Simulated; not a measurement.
**How HfN (Fm-3m) expands on warming**

Aim: the lattice, expansion, heat capacity and bulk modulus of HfN as it warms.

Calculated with an electronic-structure code; DFT LDA, scalar-relativistic, plane waves, PAW; PAW set soft_1.

The database entry behind the starting cell differs from later determinations by our own check (about 0.3 % short), so it need not match the best structure at ambient conditions.

**1. Set-up**

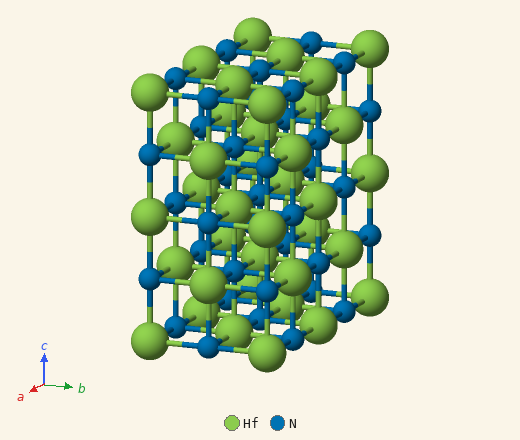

Start, viewed slightly off an axis; hafnium green, nitrogen blue. 2×1×2 cells are drawn. This picture shows the conventional cell, with its axes. Some periodic images of atoms are drawn too.

**2. Probe on a coarse mesh**

A cheap single point shows whether the cell is a metal or an insulator and how far it is from rest; that sets the k-mesh and the occupations of what follows.

File input.yaml:

```yaml
crystal:
  lattice:
    - [0.0, 2.256, 2.256]
    - [2.256, 0.0, 2.256]
    - [2.256, 2.256, 0.0]
  atoms:
    - { symbol: Hf, position: [0.0, 0.0, 0.0] }
    - { symbol: "N", position: [0.5, 0.5, 0.5] }
kpoints:
  mp_grid: { grid: [8, 8, 8] }
hamiltonian:
  xc: lda
  pseudopotentials: { kind: paw, paw: { folder: soft_1 }, xc_functional: pbe }
scf:
  occupations: { method: gaussian, width: 0.1 }
  lower_state_search: "off"
output:
  forces: true
  stress: true
  eigenvalues: true
```

Command:

```sh
$ dft run input.yaml --threads 8 --pin off --max-ram 16384MiB --backend cpu --events-out ev --progress --plain --runs-dir out
```

Numbers of over 12 decimals in the logs are rounded to 6 here.

The program printed:

```text
Engine: dft, aarch64-unknown-linux-gnu
Pseudopotentials: kind: paw
Pseudopotential: Hf, paw, valence charge 26, recommended cutoff 420 eV (normal), soft_1/Hf.paw
Pseudopotential: N, paw, valence charge 5, recommended cutoff 420 eV (normal), soft_1/N.paw
Functional definition: SPW92
  exchange = slater_x
  correlation = pw_c
Crystal: 2 atoms, lattice volume = 22.964 Å³
Basis set: ecut = 420 eV, 459 PW (Γ)
Bands: 20, of which v1, the nominal top of the filled ones, is band 16 counted from 1 (15 counted from 0)
Symmetry: 48 space group operations
Space group: Fm-3m (ITA 225), of the structure as read, at distance tolerance 2.8e-5 Å
k-points: 29 of 512
Non-local potential: Hf, projectors of the file, l = 0: 3, l = 1: 2, l = 2: 2, l = 3: 3
Non-local potential: N, projectors of the file, l = 0: 2, l = 1: 2, l = 2: 1
PAW form: soft (Blöchl's): semilocal exchange-correlation on the pseudo side does not see the compensation charge
PAW frozen core: Hf, regenerated for the run's functional, and the local potential with it (the file was generated under x = pbe(κ = 0.804, μ = 0.219515), c = pbe(β = 0.066725))
PAW frozen core: N, regenerated for the run's functional, and the local potential with it (the file was generated under x = pbe(κ = 0.804, μ = 0.219515), c = pbe(β = 0.066725))
PAW one-centre angular grid: Hf, 590 points (default); XC on 64 Gauss nodes
PAW one-centre angular grid: N, 110 points (default); XC on 64 Gauss nodes
Initial density: superposition of atomic densities (chi_scale 0.1, normalization cell, long waves kept (reshape's long-wave potential 0.00 eV rms))
Initial wavefunctions: pseudopotential atomic-orbital guess
Functional: x = slater, c = lda
SCF iter   1: F=—  HF=-15855.297593 eV  |F-HF|=—  |Δ(HF+E_count)|=         —  Δρ=4.53e-2  dr2=2.71e-1  ethr=3.10e-3  ⟨swp⟩=5.0  Hψ=2536  notcnv=0
preconditioner: auto → Kerker (q_TF=auto, 2.868 Å⁻¹)  [metal: Δε(μ)=0.066 eV  Ē_g=19.097 eV  σ=0.100 eV  W_gap=0.35  n_scr=14 (ndim 8)  ℏωp=41.7 eV  f_vac=0.000  D(μ)=0.76/eV (n_scr^D=8)]
SCF iter   2: F=—  HF=-15855.259590 eV  |F-HF|=—  |Δ(HF+E_count)|=   3.80e-2  Δρ=2.74e-2  dr2=7.58e-2  ethr=8.73e-4  ⟨swp⟩=2.1  Hψ=907  notcnv=0  defer=10
SCF iter   3: F=—  HF=-15855.245842 eV  |F-HF|=—  |Δ(HF+E_count)|=   1.37e-2  Δρ=6.57e-3  dr2=8.57e-3  ethr=2.45e-4  ⟨swp⟩=1.3  Hψ=578  notcnv=0  defer=10
SCF iter   4: F=—  HF=-15855.243962 eV  |F-HF|=—  |Δ(HF+E_count)|=   1.88e-3  Δρ=1.87e-3  dr2=6.37e-4  ethr=2.76e-5  ⟨swp⟩=2.2  Hψ=993  notcnv=0  defer=10
SCF iter   5: F=—  HF=-15855.243686 eV  |F-HF|=—  |Δ(HF+E_count)|=   2.76e-4  Δρ=1.00e-3  dr2=1.25e-4  ethr=2.06e-6  ⟨swp⟩=2.4  Hψ=1159  notcnv=0  defer=11
SCF iter   6: F=—  HF=-15855.243667 eV  |F-HF|=—  |Δ(HF+E_count)|=   1.92e-5  Δρ=4.02e-4  dr2=2.18e-5  ethr=4.02e-7  ⟨swp⟩=2.3  Hψ=966  notcnv=0  defer=11
SCF iter   7: F=—  HF=-15855.243653 eV  |F-HF|=—  |Δ(HF+E_count)|=   1.45e-5  Δρ=9.04e-5  dr2=1.13e-6  ethr=7.05e-8  ⟨swp⟩=2.6  Hψ=1087  notcnv=0  defer=11
SCF iter   8: F=-15855.243653 eV  HF=-15855.243653 eV  |F-HF|=2.00e-8  |Δ(HF+E_count)|=   7.86e-8  Δρ=1.69e-5  dr2=6.08e-8  ethr=3.23e-10  ⟨swp⟩=6.9  Hψ=3433  notcnv=0
SCF 1 converged in 8 iterations: F = -15855.243653 eV  dr2 = 6.08e-8
  greatest PAW one-centre occupation: 0.998 electrons in one spin orbital (limit 2), on the Hf atom at site 0 (counted from 0), in its partial waves of l = 3
SCF converged after 8 iterations
Free energy (F): -15855.243653 eV
Harris-Foulkes:  -15855.243653 eV  (|F-HF|=2.00e-8)
Internal energy: -15855.239047 eV  (E = F + TS)
E sigma→0 (E₀):  -15855.241350 eV
Entropy (-TS):   -0.004606 eV (-2.303 meV/atom)
Fermi energy:    21.860703 eV
--- Per-component energies (eV) ---
  E_band       = 120.994390
  E_kinetic    = 539.277984
  E_local      = -5949.259486  (includes V_loc(G=0)·N_el)
  E_nonlocal   = 111.078090
  E_hartree    = 2921.109905
  E_xc         = -324.671771
  E_vxc        = -331.925991  (∫ρ·V_xc dr)
  E_paw        = -7574.621114  (= ΣΔE_a)
  E_vpaw       = -90.382133  (= ΣTr[D̂ρ^β])
  E_aug_tail   = 0.000789  (compensation charges beyond the density's cutoff)
  E_ewald      = -5580.690577
  E_core_change = 2.537132  (= ΣΔE_core)
  E_smearing   = -0.004606  (= −TS)
  E_closure    = 0.000000  (closes the sum)
  Σ components = -15855.243653   (vs F -15855.243653, Δ=0.00e0)
--- Forces (eV/Å), atoms counted from 1 ---
  atom   1  Hf    -0.00000000     0.00000000    -0.00000000
  atom   2  N      0.00000000    -0.00000000     0.00000000
  max |Σ_I F_I| component: 8.28e-30 eV/Å
--- Stress (GPa, compression-positive) ---
       -8.020948       0.000000       0.000000
        0.000000      -8.020948      -0.000000
        0.000000       0.000000      -8.020948
  P = ⅓ Tr σ = -8.0209 GPa (-80.209 kbar)
--- Band table (eV; the first three rows and the last of 29) ---
  k-point 0: bands = [... 12 lower, 19.0050, 19.0050, 19.0050, 21.4514, 21.4514, 21.4514, 23.7608, 23.7608]
  k-point 1: bands = [... 12 lower, 17.6673, 18.1736, 18.1736, 21.8106, 21.9526, 21.9526, 24.8267, 24.8882]
  k-point 2: bands = [... 12 lower, 15.5379, 16.8935, 16.8935, 22.4637, 23.1573, 23.1573, 26.6068, 27.1661]
  k-point 28: bands = [... 12 lower, 15.7552, 16.4441, 16.4441, 23.0010, 23.0010, 27.3701, 27.4462, 27.9739]
```

The job ended after 0.38 s (8 threads of Arm Neoverse V2, shared host; peak memory 0.29 GiB; 1.3 s of CPU time).

This run has no spin polarisation although its electron count is odd.

This step gave:

```yaml
pressure: -8.021 GPa
volume_per_atom: 11.48 Å³/atom
gap_on_the_k_mesh: 0 eV
```

The start is under -8.0 GPa at this level and looks like a metal on this mesh.

**3. A loose first relaxation**

The start is far from rest, so a relaxation with loose thresholds first brings it near the minimum.

input.yaml: that of step 2 with these lines changed.

```diff
@@ -20 +20,6 @@
   eigenvalues: true
+relax:
+  adjacent_minimum: "off"
+  f_tol: 0.05
+  max_steps: 80
+  cell: { stress_tol: 0.5 }
```

The program printed:

```text
[...]
Crystal: 2 atoms, lattice volume = 22.964 Å³
Basis set: ecut = 420 eV, 459 PW (Γ)
Bands: 20, of which v1, the nominal top of the filled ones, is band 16 counted from 1 (15 counted from 0)
Symmetry: 48 space group operations
[...]
k-points: 29 of 512
[...]
SCF iter   1: F=—  HF=-15855.297593 eV  |F-HF|=—  |Δ(HF+E_count)|=         —  Δρ=4.53e-2  dr2=2.71e-1  ethr=3.10e-3  ⟨swp⟩=5.0  Hψ=2536  notcnv=0
[...]
SCF iter   8: F=-15855.243653 eV  HF=-15855.243653 eV  |F-HF|=2.00e-8  |Δ(HF+E_count)|=   7.86e-8  Δρ=1.69e-5  dr2=6.08e-8  ethr=3.23e-10  ⟨swp⟩=6.9  Hψ=3433  notcnv=0
SCF 1 converged in 8 iterations: F = -15855.243653 eV  dr2 = 6.08e-8
[...]
relax step   1: F+E_penalty+E_count = -15855.24365267 eV  Δ(F+E_penalty+E_count) = +0.000e0 eV  max|allowed force component| = 8.546e-30 eV/Å  Δτ_max = 0.0000 Å  P = -8.021 GPa  Ω = 22.964 Å³  (8 SCF iters, dr2 threshold 1.00e-7 eV, accepted)
Crystal: 2 atoms, lattice volume = 21.989 Å³
Basis set: ecut = 420 eV, 411 PW (Γ)
[...]
iter 1 solved again at ethr=2.81e-5 eV; its pass at ethr=3.10e-3 eV (dr2=8.70e-3 eV) is discarded
[...]
SCF iter   7: F=-15855.257474 eV  HF=-15855.257474 eV  |F-HF|=1.39e-8  |Δ(HF+E_count)|=   9.69e-8  Δρ=7.42e-6  dr2=5.84e-9  ethr=6.45e-10  ⟨swp⟩=6.6  Hψ=2973  notcnv=0
SCF 2 converged in 7 iterations: F = -15855.257474 eV  dr2 = 5.84e-9
relax step   2: F+E_penalty+E_count = -15855.25747447 eV  Δ(F+E_penalty+E_count) = -1.382e-2 eV  max|allowed force component| = 2.025e-29 eV/Å  Δτ_max = 0.0000 Å  P = +4.845 GPa  Ω = 21.989 Å³  energy of the carried Pulay correction = +2.679e-3 eV  (7 SCF iters, dr2 threshold 2.00e-7 eV, accepted)
Crystal: 2 atoms, lattice volume = 22.346 Å³
[...]
SCF iter   6: F=-15855.261571 eV  HF=-15855.261571 eV  |F-HF|=4.38e-8  |Δ(HF+E_count)|=   3.39e-7  Δρ=1.73e-5  dr2=5.21e-8  ethr=6.45e-10  ⟨swp⟩=6.9  Hψ=3072  notcnv=0
SCF 3 converged in 6 iterations: F = -15855.261571 eV  dr2 = 5.21e-8
relax step   3: F+E_penalty+E_count = -15855.26157121 eV  Δ(F+E_penalty+E_count) = -4.097e-3 eV  max|allowed force component| = 3.813e-30 eV/Å  Δτ_max = 0.0000 Å  P = -0.209 GPa  Ω = 22.346 Å³  energy of the carried Pulay correction = +1.684e-3 eV  (6 SCF iters, dr2 threshold 2.00e-7 eV, accepted)
[...]
SCF iter   5: F=-15855.260099 eV  HF=-15855.260099 eV  |F-HF|=6.73e-11  |Δ(HF+E_count)|=   1.31e-9  Δρ=1.91e-6  dr2=6.22e-10  ethr=6.45e-12  ⟨swp⟩=6.3  Hψ=2647  notcnv=0
SCF 4 converged in 5 iterations: F = -15855.260099 eV  dr2 = 6.22e-10
relax step   4: F+E_penalty+E_count = -15855.26009900 eV  Δ(F+E_penalty+E_count) = +1.472e-3 eV  max|allowed force component| = 3.024e-30 eV/Å  Δτ_max = 0.0000 Å  P = -0.304 GPa  Ω = 22.346 Å³  stress off target by 3.04e-1 GPa  SCF on the basis re-selected at this cell (its energy is not comparable with the rows above)  (5 SCF iters)
basis re-selected at this cell: Δ(F+E_penalty+E_count) = +1.472e-3 eV, ΔP = -0.096 GPa vs the last step (what re-selecting the basis moved, of the pressure what is left beyond the Pulay correction that the steps carried, after the strain that the cell walked since its last selection, with what the two solves' SCF thresholds leave and, on support functions, any second-order correction that the steps lacked; it is no m [...]
SCF converged after 5 iterations
Free energy (F): -15855.260099 eV
[...]
Internal energy: -15855.255464 eV  (E = F + TS)
E sigma→0 (E₀):  -15855.257782 eV
Entropy (-TS):   -0.004635 eV (-2.317 meV/atom)
Fermi energy:    22.489729 eV
[...]
--- Stress (GPa, compression-positive) ---
       -0.304426      -0.000000      -0.000000
       -0.000000      -0.304426       0.000000
       -0.000000       0.000000      -0.304426
  P = ⅓ Tr σ = -0.3044 GPa (-3.044 kbar)
--- Band table (eV; the first three rows and the last of 29) ---
  k-point 0: bands = [... 12 lower, 19.6134, 19.6134, 19.6134, 22.0585, 22.0585, 22.0585, 24.4504, 24.4504]
  k-point 1: bands = [... 12 lower, 18.2550, 18.7471, 18.7471, 22.4421, 22.5772, 22.5772, 25.6221, 25.6221]
  k-point 2: bands = [... 12 lower, 16.0863, 17.4217, 17.4217, 23.1251, 23.8234, 23.8234, 27.4908, 27.9826]
  k-point 28: bands = [... 12 lower, 16.2749, 17.0303, 17.0303, 23.6640, 23.6640, 28.2076, 28.3481, 28.8565]
--- Relaxed structure (3 steps of the walk, 3 accepted, 1 SCFs on fresh bases) ---
  F+E_penalty+E_count = -15855.26009900 eV   max|allowed force component| = 3.024e-30 eV/Å   (the final SCF, on the basis selected at the relaxed cell)
  cell:  # Å, volume = 22.3459 Å³
    - [0, 2.235576, 2.235576]
    - [2.235576, 0, 2.235576]
    - [2.235576, 2.235576, 0]
  atoms:
    - { symbol: Hf, position: [0, 0, 0] }
    - { symbol: N, position: [0.5, 0.5, 0.5] }
```

Elapsed: 1.1 s, on 8 threads; peak memory 0.31 GiB; 4.8 s of CPU time.

Step by step:

```csv
step,energy less that of the first step (eV),largest force component (eV/Å),pressure (GPa),volume (Å³)
1,0.0000,0.0000,-8.02,22.96
2,-0.0138,0.0000,4.84,21.99
3,-0.0179,0.0000,-0.21,22.35
4*,-0.0164,0.0000,-0.30,22.35
```

Relaxation steps marked * repeat the geometry before them on a plane-wave basis chosen anew for their cell, so energy and pressure can jump there.

Forces are held to the 48 operations that the run works with; a distortion that breaks them can't arise in this run.

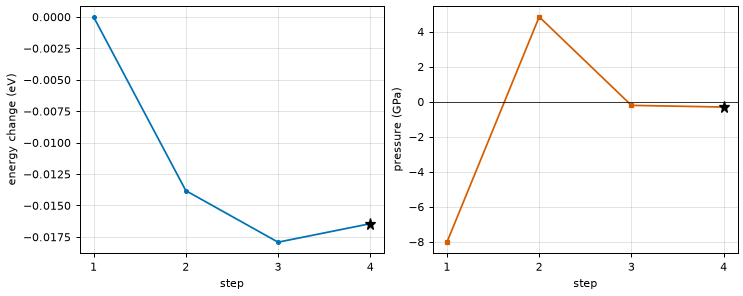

Energy and pressure along the relaxation. Stars mark steps on a basis chosen anew.

```csv
"conventional cell, symmetrised",before,after,change
a (Å),4.512,4.471,-0.9 %
b (Å),4.512,4.471,-0.9 %
c (Å),4.512,4.471,-0.9 %
volume (Å³/atom),11.48,11.17,-2.7 %
```

Final coordinates:

```xyz
2
Lattice="0.0000 2.2356 2.2356 2.2356 0.0000 2.2356 2.2356 2.2356 0.0000" Properties=species:S:1:pos:R:3 pbc="T T T"
Hf    0.0000    0.0000    0.0000
N     2.2356    2.2356    2.2356
```

Numbers from this step:

```
pressure        : -0.3044 GPa
volume per atom : 11.17 Å³/atom
```

The relaxation ends with a pressure of -0.30 GPa.

**4. Relaxation**

Phonons are second derivatives about a minimum, so cell and atoms are relaxed first, inside the symmetry of the start.

input.yaml, the sections that differ from step 3:

```yaml
crystal:
  lattice:
    - [0.0, 2.2355764702, 2.2355764702]
    - [2.2355764702, 0.0, 2.2355764702]
    - [2.2355764702, 2.2355764702, 0.0]
  atoms:
    - { symbol: Hf, position: [0.0, 0.0, 0.0] }
    - { symbol: "N", position: [0.5, 0.5, 0.5] }
kpoints:
  mp_grid: { grid: [16, 16, 16] }
output:
  forces: true
  stress: true
  eigenvalues: true
  write_density: true
  write_potential: true
  elf: true
  volumetric_format: npy
relax:
  adjacent_minimum: "off"
  f_tol: 0.005
  max_steps: 80
  cell: { stress_tol: 0.05 }
# hamiltonian, scf: as in step 3
```

The program printed:

```text
[...]
Crystal: 2 atoms, lattice volume = 22.346 Å³
Basis set: ecut = 420 eV, 411 PW (Γ)
Bands: 20, of which v1, the nominal top of the filled ones, is band 16 counted from 1 (15 counted from 0)
Symmetry: 48 space group operations
[...]
k-points: 145 of 4096
[...]
SCF iter   1: F=—  HF=-15855.339973 eV  |F-HF|=—  |Δ(HF+E_count)|=         —  Δρ=4.66e-2  dr2=2.95e-1  ethr=3.10e-3  ⟨swp⟩=5.1  Hψ=12888  notcnv=0
[...]
SCF iter   8: F=-15855.278898 eV  HF=-15855.278899 eV  |F-HF|=6.74e-8  |Δ(HF+E_count)|=   5.46e-7  Δρ=2.07e-5  dr2=9.02e-8  ethr=3.23e-10  ⟨swp⟩=9.8  Hψ=23869  notcnv=0
SCF 1 converged in 8 iterations: F = -15855.278898 eV  dr2 = 9.02e-8
[...]
relax step   1: F+E_penalty+E_count = -15855.27889845 eV  Δ(F+E_penalty+E_count) = +0.000e0 eV  max|allowed force component| = 6.245e-30 eV/Å  Δτ_max = 0.0000 Å  P = -0.589 GPa  Ω = 22.346 Å³  (8 SCF iters, dr2 threshold 1.00e-7 eV, accepted)
Crystal: 2 atoms, lattice volume = 22.282 Å³
[...]
SCF iter   5: F=-15855.279146 eV  HF=-15855.279146 eV  |F-HF|=1.86e-9  |Δ(HF+E_count)|=   2.18e-7  Δρ=7.28e-6  dr2=9.48e-9  ethr=4.45e-10  ⟨swp⟩=9.6  Hψ=20356  notcnv=0
SCF 2 converged in 5 iterations: F = -15855.279146 eV  dr2 = 9.48e-9
  Residual-converged pass: ⟨swp⟩=1.0  Hψ=3482  notcnv=0  max |occ|·‖R‖ = 7.1e-9 eV (tolerance 1.0e-8 eV)  dr2=9.48e-9  dr2_onsite=1.49e-8  max |Δocc| = 7.0e-10
relax step   2: F+E_penalty+E_count = -15855.27914553 eV  Δ(F+E_penalty+E_count) = -2.471e-4 eV  max|allowed force component| = 1.946e-29 eV/Å  Δτ_max = 0.0000 Å  P = +0.286 GPa  Ω = 22.282 Å³  energy of the carried Pulay correction = +1.859e-4 eV  (5 SCF iters, dr2 threshold 2.00e-7 eV, accepted)
Crystal: 2 atoms, lattice volume = 22.303 Å³
[...]
SCF iter   2: F=-15855.279103 eV  HF=-15855.279103 eV  |F-HF|=8.48e-8  |Δ(HF+E_count)|=   1.03e-6  Δρ=3.03e-5  dr2=1.90e-7  ethr=6.45e-10  ⟨swp⟩=8.0  Hψ=21679  notcnv=0
SCF 3 converged in 2 iterations: F = -15855.279103 eV  dr2 = 1.90e-7
relax step   3: F+E_penalty+E_count = -15855.27910337 eV  Δ(F+E_penalty+E_count) = +4.216e-5 eV  max|allowed force component| = 2.472e-29 eV/Å  Δτ_max = 0.0000 Å  P = +0.000 GPa  Ω = 22.303 Å³  energy of the carried Pulay correction = +1.251e-4 eV  (2 SCF iters, dr2 threshold 2.00e-7 eV, accepted)
[...]
SCF iter   7: F=-15855.278987 eV  HF=-15855.278987 eV  |F-HF|=0.00e0  |Δ(HF+E_count)|=  3.46e-11  Δρ=1.13e-7  dr2=2.30e-12  ethr=1.00e-12  ⟨swp⟩=5.5  Hψ=15827  notcnv=0
SCF 4 converged in 7 iterations: F = -15855.278987 eV  dr2 = 2.30e-12
relax step   4: F+E_penalty+E_count = -15855.27898709 eV  Δ(F+E_penalty+E_count) = +1.163e-4 eV  max|allowed force component| = 2.708e-29 eV/Å  Δτ_max = 0.0000 Å  P = -0.009 GPa  Ω = 22.303 Å³  stress off target by 8.63e-3 GPa  SCF on the basis re-selected at this cell (its energy is not comparable with the rows above)  (7 SCF iters)
[...]
SCF converged after 7 iterations
Free energy (F): -15855.278987 eV
[...]
Internal energy: -15855.275799 eV  (E = F + TS)
E sigma→0 (E₀):  -15855.277393 eV
Entropy (-TS):   -0.003188 eV (-1.594 meV/atom)
Fermi energy:    22.541485 eV
[...]
--- Stress (GPa, compression-positive) ---
       -0.008626      -0.000000      -0.000000
       -0.000000      -0.008626       0.000000
       -0.000000       0.000000      -0.008626
  P = ⅓ Tr σ = -0.0086 GPa (-0.086 kbar)
--- Band table (eV; the first three rows and the last of 145) ---
  k-point 0: bands = [... 12 lower, 19.6464, 19.6464, 19.6464, 22.1059, 22.1059, 22.1059, 24.5041, 24.5041]
  k-point 1: bands = [... 12 lower, 19.2243, 19.3814, 19.3814, 22.2462, 22.2509, 22.2509, 24.8326, 24.8326]
  k-point 2: bands = [... 12 lower, 18.2898, 18.7801, 18.7801, 22.4891, 22.6254, 22.6254, 25.6769, 25.6769]
  k-point 144: bands = [... 12 lower, 16.3059, 17.0679, 17.0679, 23.7109, 23.7109, 28.2747, 28.4153, 28.9239]
--- Relaxed structure (3 steps of the walk, 3 accepted, 1 SCFs on fresh bases) ---
[...]
cell:  # Å, volume = 22.3027 Å³
    - [0, 2.234134, 2.234134]
    - [2.234134, 0, 2.234134]
    - [2.234134, 2.234134, 0]
  atoms:
    - { symbol: Hf, position: [0, 0, 0] }
    - { symbol: N, position: [0.500000, 0.500000, 0.500000] }
```

It took 2.8 s on 8 threads; peak memory 0.39 GiB; 18 s of CPU time.

Little changed from the start: no atom moved by 0.005 Å and no cell edge by 0.1 %.

Numbers from this step:

```
pressure        : -0.008626 GPa
volume per atom : 11.15 Å³/atom
```

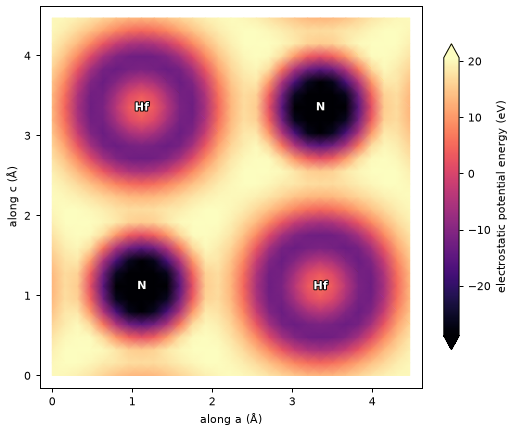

Electrostatic potential energy in the ac plane of the conventional cell at fractional y = 0.000, with atoms of Hf and N within 0.2 Å of it. With pseudopotentials it is smooth inside the atoms' cores, unlike the true potential. The map starts off the cell's origin, so that atoms lie inside it.

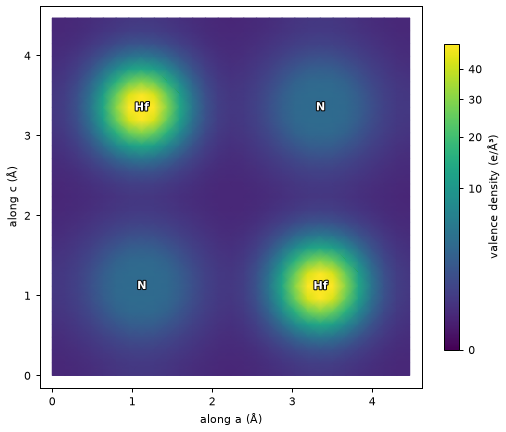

Valence density in the ac plane of the conventional cell at fractional y = 0.000, with atoms of Hf and N within 0.2 Å of it. It is the smooth field of the valence electrons, not physical close to the nuclei. The map starts off the cell's origin, so that atoms lie inside it. The colour scale is stretched toward low values.

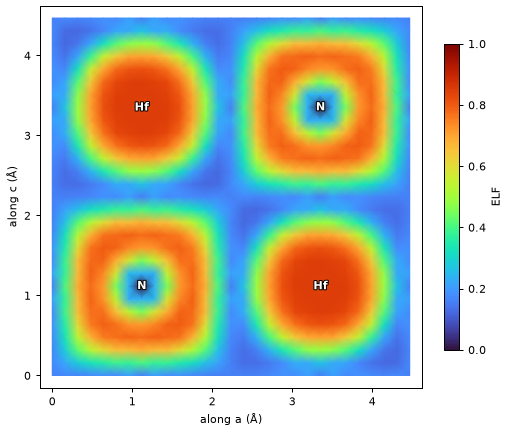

ELF in the ac plane of the conventional cell at fractional y = 0.000, with atoms of Hf and N within 0.2 Å of it. It is the smooth field of the valence electrons, not physical close to the nuclei. The map starts off the cell's origin, so that atoms lie inside it.

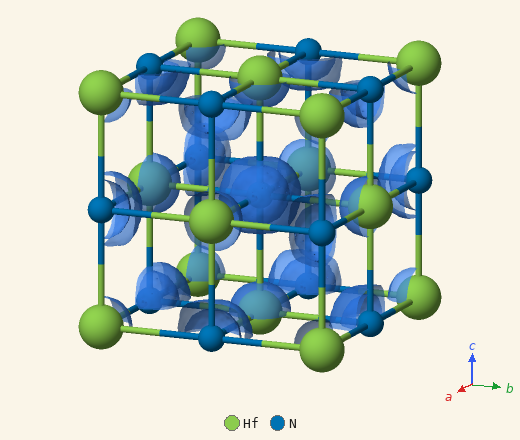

Surface of ELF = 0.77.

(Part 1 of 2 ends here.)

[Logs are printed without paths, hosts, clocks, repeated set-up lines and the standing remarks that a program may print on its own settings, such as how far it seeks lower states.]

[Hosts, paths, dates, database ids (printed as entryN), source tags and the programs' standing remarks are cut or masked in the printed files.]

[A step with changed settings may run another functional than the one named; its input shows which.]
